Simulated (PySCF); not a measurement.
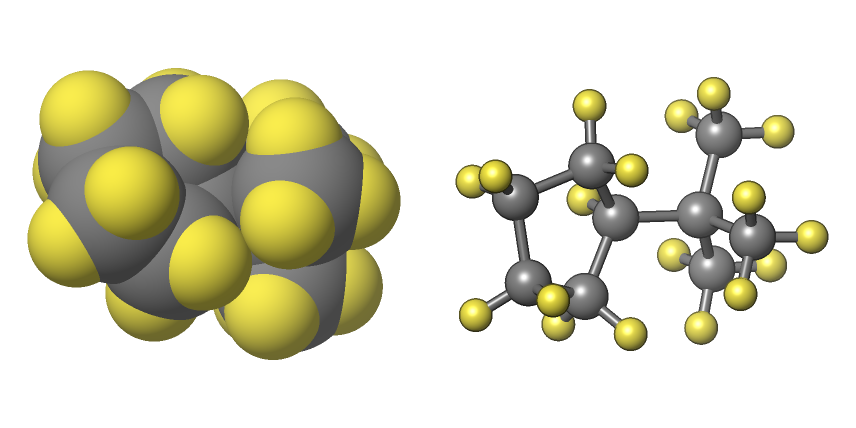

The same structure drawn twice, from different directions. Colours: carbon grey, hydrogen yellow.

Describe the molecule.

It has 27 atoms: 9 carbon and 18 hydrogen (C₉H₁₈). SMILES: `CC(C)(C)C1CCCC1`. Independent rings (smallest set): 1 of 5 members. Coordination: 9 C tetrahedral.

More results for the same structure follow; atom numbers are the same in all pictures, views and colours differ. The computed structure is the end point of a PBE0-D3(BJ)/def2-SVP optimisation. No frequency run is at hand to confirm it as a minimum.

### NMR shielding

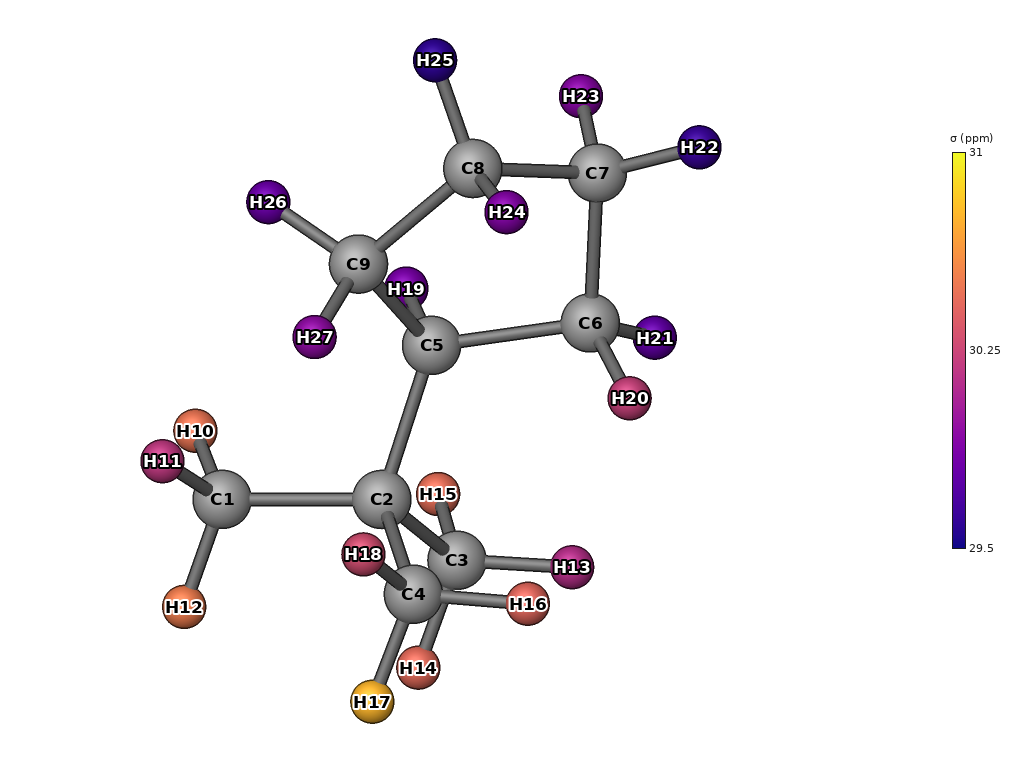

Atoms are coloured by their isotropic NMR shieldings (H only, the others grey). No frequency run is at hand to confirm it as a minimum. Method: GIAO PBE0/pcSseg-1 NMR shielding, non-relativistic, gas phase (PySCF 2.14.0).

List the isotropic NMR shieldings of the H atoms.

| atom | σ (ppm) |
| --- | --- |
| H10 | 30.49 |
| H11 | 30.19 |
| H12 | 30.52 |
| H13 | 30.14 |
| H14 | 30.44 |
| H15 | 30.46 |
| H16 | 30.42 |
| H17 | 30.76 |
| H18 | 30.30 |
| H19 | 29.86 |
| H20 | 30.23 |
| H21 | 29.77 |
| H22 | 29.63 |
| H23 | 29.92 |
| H24 | 29.90 |
| H25 | 29.59 |
| H26 | 29.80 |
| H27 | 29.95 |

### Electronic properties

No frequency run is at hand to confirm it as a minimum. Method: KT2/pcSseg-1, gas phase (PySCF 2.14.0).

What does the calculation give?

- dipole moment: 0.04 D
- HOMO energy (Kohn–Sham orbital): −7.20 eV
- LUMO energy (Kohn–Sham orbital): 0.27 eV
- HOMO–LUMO gap: 7.47 eV

### Ring current

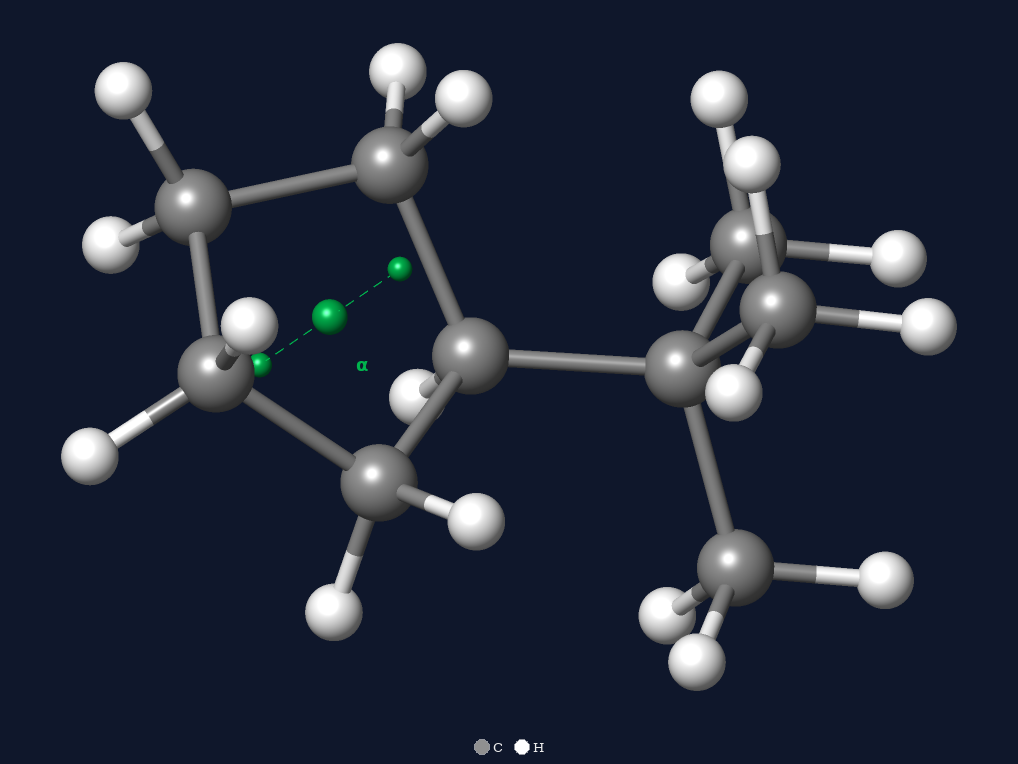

The small points mark where nucleus-independent chemical shifts (NICS) were computed: at the centre of each lettered ring and 1 Å above and below it. No frequency run is at hand to confirm it as a minimum. Properties computed with GIAO PBE0/pcSseg-1 NMR shielding, non-relativistic, gas phase (PySCF 2.14.0).

Give NICS(0), NICS(1) and the out-of-plane component NICS(1)zz for each ring (means of the two sides).

| ring | members | NICS(0) | NICS(1) | NICS(1)zz |
| --- | --- | --- | --- | --- |
| α | C5 | −5.5 | −4.0 | −2.9 |

Values in ppm.

What do the values say about the ring currents?

Answer. Ring α: weak, as in a non-aromatic ring. NICS is one index among several.

Wall times with 27 atoms in the input: PBE0/pcSseg-1 NMR shielding, 77 s; KT2/pcSseg-1 NMR shielding, 1.8 min; PBE0-D3(BJ)/def2-SVP geometry optimisation, 1.9 min. They ran on one thread (processor not recorded). Each time covers all that its run computed.
